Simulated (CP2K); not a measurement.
# Tetramethylammonium: bond lengths and angles

Tetramethylammonium (C₄H₁₂N, charge +1), its geometry optimised with PBE in CP2K. Hydrogen atoms carry no label.

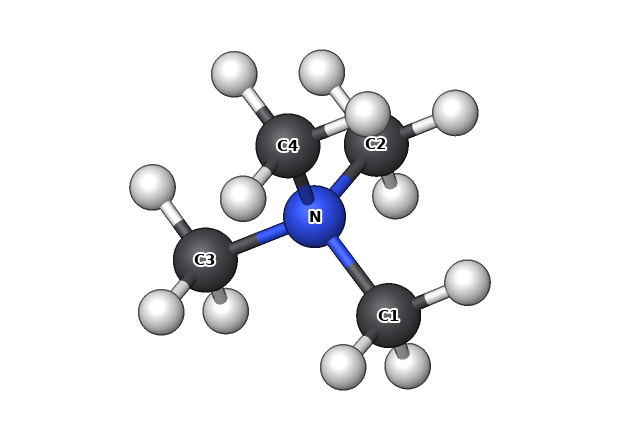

The atoms other than hydrogen don't lie in one plane. All four bonds without hydrogen measure 1.508 Å. The four neighbours of N form a tetrahedron.

```
bond  length (Å)
C1–N       1.507
N–C2       1.509
N–C3       1.508
N–C4       1.509
```

| angle | degrees |
| --- | --- |
| C1–N–C2 | 109.4 |
| C1–N–C3 | 109.7 |
| C1–N–C4 | 109.5 |
| C2–N–C3 | 109.5 |
| C2–N–C4 | 109.2 |
| C3–N–C4 | 109.5 |

Measured cost: 82 s on 2 threads of Arm Neoverse V1, shared host (CP2K, relaxation, PBE, C4H12N, 17 atoms, charge +1, basis TZV2P-MOLOPT).
